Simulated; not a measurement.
# Single-point calculation of SrCo₃

- system: SrCo₃ (Pm-3m, 4 atoms in the cell)
- method: DFT, PBE, plane waves, PAW, spin-polarised

The structure was built on a prototype by a generator; it need not be a known phase. Some settings of this run were made unusual or wrong on purpose.

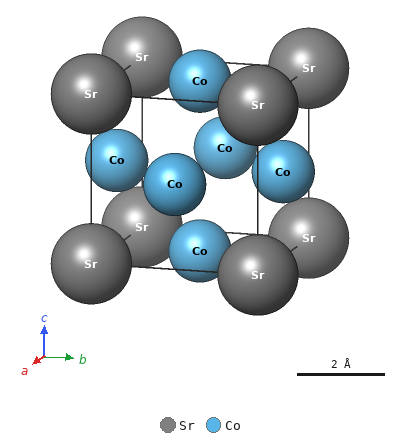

Fig. 1: The structure as given in the input (spheres-only view of the cell of the calculation, seen slightly off an axis). An atom can appear more than once, as a periodic image.

Input file
```yaml
crystal:
  lattice:
    - [4.0068273888, 0.0, 0.0]
    - [0.0, 4.0068273888, 0.0]
    - [0.0, 0.0, 4.0068273888]
  atoms:
    - { symbol: Sr, position: [0.0, 0.0, 0.0] }
    - { symbol: Co, position: [0.0, 0.5, 0.5], spin: 1.5 }
    - { symbol: Co, position: [0.5, 0.5, 0.0], spin: 1.5 }
    - { symbol: Co, position: [0.5, 0.0, 0.5], spin: 1.5 }
basis:
  ecutwfc: 420
  ecutrho_ratio: 4
kpoints:
  mp_grid: { grid: [1, 1, 1] }
hamiltonian:
  xc: pbe
scf:
  occupations: { method: gaussian, width: 0.05 }
  max_iter: 80
output:
  forces: true
  stress: true
magnetization:
  spin_polarized: true
```

Run on 2 threads of Arm Neoverse V2, 24 GiB of memory available, shared host.

Command:
```bash
dft run input.yaml --threads 2 --pin off --max-ram 2662MiB --backend cpu --events-out ev --progress --plain --runs-dir out
```

The program's output
```
Engine: dft, aarch64-unknown-linux-gnu
Pseudopotentials: kind: paw
Pseudopotential: Sr, paw, valence charge 10, recommended cutoff 420 eV (normal), Sr.paw
Pseudopotential: Co, paw, valence charge 17, recommended cutoff 420 eV (normal), Co.paw
Functional definition: PBE
  parameter kappa = 0.804
  parameter beta = 0.06672455060314922
  exchange = pbe_x(kappa = kappa, mu = beta*pi^2/3)
  correlation = pbe_c(beta = beta)
Crystal: 4 atoms, lattice volume = 64.328 Å³
Basis set: ecut = 420 eV, 1237 PW (Γ), exchange–correlation on 54×54×54 points (8 copies of the dense FFT grid, shifted against one another)
Bands: 40, of which v1, the nominal top of the filled ones, is band 31 counted from 1 (30 counted from 0)
Symmetry: 48 space group operations
Space group: Pm-3m (ITA 221), of the structure as read, at distance tolerance 4.0e-5 Å
Magnetic group: BNS 221.92 (UNI 1594), of the structure as read, at distance tolerance 4.0e-5 Å
k-points: 1
Non-local potential: Sr, projectors of the file, l = 0: 3, l = 1: 2, l = 2: 2
Non-local potential: Co, projectors of the file, l = 0: 3, l = 1: 2, l = 2: 3, l = 3: 1
PAW form: soft (Blöchl's): semilocal exchange-correlation on the pseudo side does not see the compensation charge
PAW one-centre angular grid: Sr, 110 points (default); XC on 64 Gauss nodes
PAW one-centre angular grid: Co, 590 points (default); XC on 64 Gauss nodes
Initial density: superposition of atomic densities (chi_scale 0.1, normalization cell, long waves kept (reshape's long-wave potential 0.00 eV rms))
Starting moments: Σ|m| = 4.5 μB on 3 of 4 sites
Initial wavefunctions: pseudopotential atomic-orbital guess
Functional: x = pbe(κ = 0.804, μ = 0.2195149727645171), c = pbe(β = 0.06672455060314922)
SCF iter   1: F=—  HF=-18919.142754 eV  |F-HF|=—  |Δ(HF+E_count)|=         —  Δρ=6.90e-2 (↑5.18e-2 ↓6.90e-2)  dr2=8.77e0  dr2_m=2.87e-1  M=4.602 μB ∫|m|=4.875 μB  β_m=0.30  ethr=3.10e-3  ⟨swp⟩=6.0  Hψ=340  notcnv=0
Mixer restart at iter 1: flushing history
preconditioner: auto → Resta (q_TF=auto, 2.704 Å⁻¹)  ε∞=13.3  [insulator: Δε(μ)=0.117 eV  Ē_g=7.823 eV  σ=0.050 eV  W_gap=0.73  n_scr=18 (ndim 8)  ℏωp=27.4 eV  f_vac=0.000  D(μ)=36.54/eV (n_scr^D=1140)  ε∞_Penn≈13.3]
spin=Collinear: Resta preconditioning applied to the charge; magnetization (m = ρ↑ − ρ↓) channel mixes plain (no charge-response kernel on spin).
SCF iter   2: F=—  HF=-18916.921595 eV  |F-HF|=—  |Δ(HF+E_count)|=    2.22e0  Δρ=5.67e-2 (↑3.04e-2 ↓5.67e-2)  dr2=2.69e0  dr2_m=7.56e-1  M=3.000 μB ∫|m|=3.563 μB  β_m=0.30  ethr=3.10e-3  ⟨swp⟩=3.0  Hψ=142  notcnv=0  defer=4
SCF iter   3: F=—  HF=-18919.201259 eV  |F-HF|=—  |Δ(HF+E_count)|=    2.28e0  Δρ=4.37e-2 (↑2.20e-2 ↓4.37e-2)  dr2=1.63e0  dr2_m=4.16e-1  M=3.000 μB ∫|m|=3.563 μB  β_m=0.17  ethr=3.10e-3  ⟨swp⟩=2.0  Hψ=110  notcnv=0  defer=4
SCF iter   4: F=—  HF=-18920.527603 eV  |F-HF|=—  |Δ(HF+E_count)|=    1.33e0  Δρ=3.38e-2 (↑1.86e-2 ↓3.38e-2)  dr2=1.10e0  dr2_m=2.65e-1  M=3.000 μB ∫|m|=3.561 μB  β_m=0.26  ethr=2.68e-3  ⟨swp⟩=2.0  Hψ=92  notcnv=0  defer=4
SCF iter   5: F=—  HF=-18922.632300 eV  |F-HF|=—  |Δ(HF+E_count)|=    2.10e0  Δρ=1.26e-2 (↑1.10e-2 ↓1.26e-2)  dr2=2.82e-1  dr2_m=3.57e-2  M=3.000 μB ∫|m|=3.555 μB  β_m=0.79  ethr=1.80e-3  ⟨swp⟩=2.0  Hψ=134  notcnv=0  defer=6
SCF iter   6: F=—  HF=-18923.149142 eV  |F-HF|=—  |Δ(HF+E_count)|=   5.17e-1  Δρ=1.61e-2 (↑7.86e-3 ↓1.61e-2)  dr2=3.92e-2  dr2_m=8.02e-2  M=3.000 μB ∫|m|=3.552 μB  β_m=0.59  ethr=4.62e-4  ⟨swp⟩=3.0  Hψ=128  notcnv=0  defer=6
SCF iter   7: F=—  HF=-18923.195466 eV  |F-HF|=—  |Δ(HF+E_count)|=   4.63e-2  Δρ=8.20e-3 (↑3.63e-3 ↓8.20e-3)  dr2=8.12e-3  dr2_m=1.94e-2  M=3.000 μB ∫|m|=3.548 μB  β_m=0.79  ethr=6.42e-5  ⟨swp⟩=2.0  Hψ=134  notcnv=0  defer=6
SCF iter   8: F=—  HF=-18923.199599 eV  |F-HF|=—  |Δ(HF+E_count)|=   4.13e-3  Δρ=1.00e-3 (↑4.39e-4 ↓1.00e-3)  dr2=3.44e-4  dr2_m=2.66e-4  M=3.000 μB ∫|m|=3.543 μB  β_m=0.85  ethr=1.33e-5  ⟨swp⟩=2.0  Hψ=138  notcnv=0  defer=6
SCF iter   9: F=—  HF=-18923.199627 eV  |F-HF|=—  |Δ(HF+E_count)|=   2.85e-5  Δρ=3.15e-4 (↑3.15e-4 ↓1.35e-4)  dr2=1.12e-4  dr2_m=7.61e-6  M=3.000 μB ∫|m|=3.544 μB  β_m=0.93  ethr=5.64e-7  ⟨swp⟩=2.0  Hψ=109  notcnv=0  defer=6
SCF iter  10: F=—  HF=-18923.199607 eV  |F-HF|=—  |Δ(HF+E_count)|=   2.01e-5  Δρ=3.51e-5 (↑3.51e-5 ↓3.00e-5)  dr2=3.77e-6  dr2_m=2.08e-7  M=3.000 μB ∫|m|=3.544 μB  β_m=0.96  ethr=1.83e-7  ⟨swp⟩=2.0  Hψ=91  notcnv=0  defer=6
SCF iter  11: F=—  HF=-18923.199607 eV  |F-HF|=—  |Δ(HF+E_count)|=   6.81e-7  Δρ=1.05e-5 (↑9.61e-6 ↓1.05e-5)  dr2=2.17e-7  dr2_m=3.90e-9  M=3.000 μB ∫|m|=3.544 μB  β_m=0.98  ethr=6.18e-9  ⟨swp⟩=2.0  Hψ=95  notcnv=0  defer=6
SCF iter  12: F=-18923.199607 eV  HF=-18923.199607 eV  |F-HF|=2.19e-8  |Δ(HF+E_count)|=   2.73e-8  Δρ=4.25e-6 (↑4.25e-6 ↓3.94e-6)  dr2=3.46e-8  dr2_m=6.26e-11  M=3.000 μB ∫|m|=3.544 μB  ethr=1.64e-10  ⟨swp⟩=3.0  Hψ=294  notcnv=0
SCF 1 converged in 12 iterations: F = -18923.199607 eV  dr2 = 3.46e-8
  greatest PAW one-centre occupation: 1.004 electrons in one spin orbital (limit 2), on the Co atom at site 3 (counted from 0), in its partial waves of l = 1
```

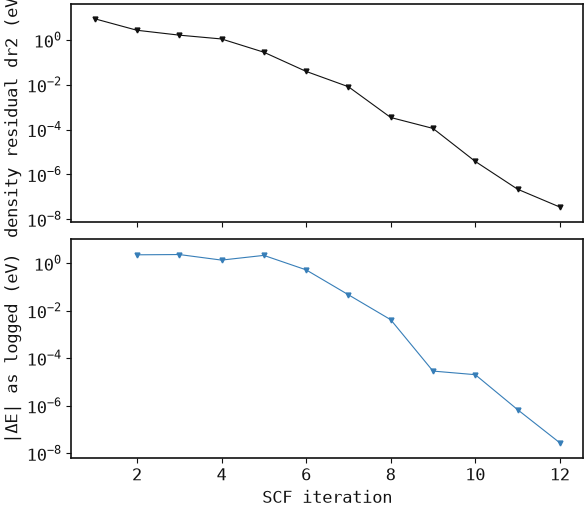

Fig. 2: Convergence of the self-consistent field: density residual dr2 and size of the energy change against the SCF iteration. The residual falls at every step.

```
SCF converged after 12 iterations
Magnetization: 3.0000 μB (32.0000 up, 29.0000 down)
Absolute magnetization: 3.5414 μB (∫|ρ↑−ρ↓|, with the PAW one-centre terms)
Spin contamination: 0.0221 ħ² per cell (⟨S²⟩ above its minimum at these occupations)
Per-site moments (μB) at R_I (Å): [(-0.0636887898307486, 1.1687176122865925), (1.0791786950236097, 1.1687176122865925), (1.0791786950236097, 1.1687176122865925), (1.0791786950236095, 1.1687176122865925)]
Free energy (F): -18923.199607 eV
Harris-Foulkes:  -18923.199607 eV  (|F-HF|=2.19e-8)
Internal energy: -18923.199607 eV  (E = F + TS)
E sigma→0 (E₀):  -18923.199607 eV
Fermi energy:    15.172727 eV
--- Per-component energies (eV) ---
  E_band       = -948.031147
  E_kinetic    = 1611.555784
  E_local      = -10997.072059  (includes V_loc(G=0)·N_el)
  E_nonlocal   = 1613.002935
  E_hartree    = 4582.969303
  E_xc         = -643.292941
  E_vxc        = -768.322976  (∫ρ·V_xc dr)
  E_paw        = -7277.614961  (= ΣΔE_a)
  E_vpaw       = -1573.156545  (= ΣTr[D̂ρ^β])
  E_aug_tail   = 0.000215  (compensation charges beyond the density's cutoff)
  E_ewald      = -7812.747883
  E_smearing   = -0.000000  (= −TS)
  E_closure    = -0.000000  (closes the sum)
  Σ components = -18923.199607   (vs F -18923.199607, Δ=0.00e0)
--- Forces (eV/Å), atoms counted from 1 ---
  atom   1  Sr     0.00000000    -0.00000000     0.00000000
  atom   2  Co     0.00000000     0.00000000     0.00000000
  atom   3  Co    -0.00000000     0.00000000     0.00000000
  atom   4  Co    -0.00000000     0.00000000     0.00000000
  max |Σ_I F_I| component: 9.05e-25 eV/Å
--- Stress (GPa, compression-positive) ---
      -20.050247       0.000000       0.000000
        0.000000     -20.050247       0.000000
        0.000000       0.000000     -20.050247
  P = ⅓ Tr σ = -20.0502 GPa (-200.502 kbar)
```

What the run reported

```tsv
quantity	value
outcome	converged
space group (tolerance 0.01 Å)	Pm-3m (221)
electrons treated	61
free energy	−18923.1996 eV
Fermi energy	15.173 eV
net moment of the cell	3.00 μB
integrated absolute moment	3.54 μB
pressure	−20.05 GPa
largest force (length of the vector)	under 0.001 eV/Å
wall time	0.88 s (CPU time 1.5 s)
peak memory	0.3 GiB
```

What went wrong

The input was spoiled on purpose: one k-point for a small cell (`kpoints.mp_grid.grid`). One point cannot sample the zone of a small cell. The program still converged, but the numbers can't be taken as results for the intended system. The program warns: the state was not tested for a lower one.
